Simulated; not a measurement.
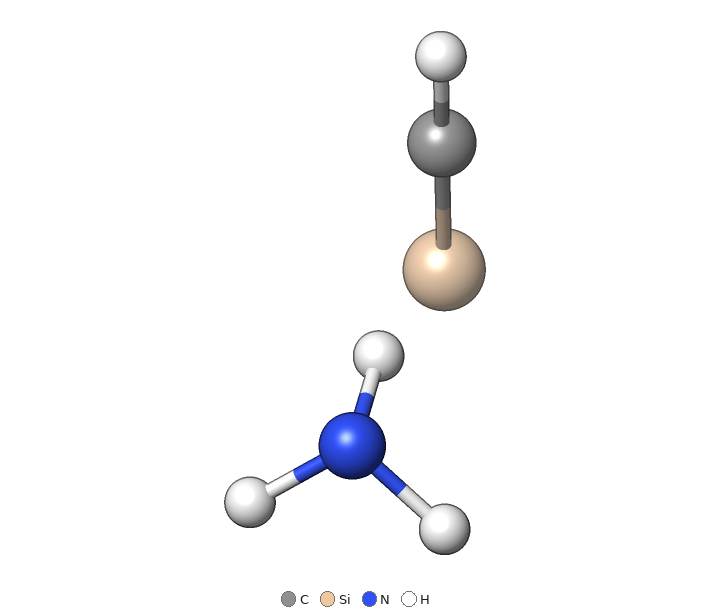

State: charge −1, singlet. The computed structure is the end point of a PBE0-D4/def2-TZVPD optimisation. No frequency run is at hand to confirm it as a minimum. Method: RKS PBE0-D4/def2-TZVPPD.

What does the calculation give?

The species is CH₄NSi⁻.
- HOMO energy (Kohn–Sham orbital): −0.73 eV
- dispersion correction: −9.6 kJ/mol

Timing: the PBE0-D4/def2-TZVPPD run behind this (7 atoms in its input) took 2.7 s (wall time) on 2 threads of Arm Neoverse V1. The host was shared, and the program was a development build.
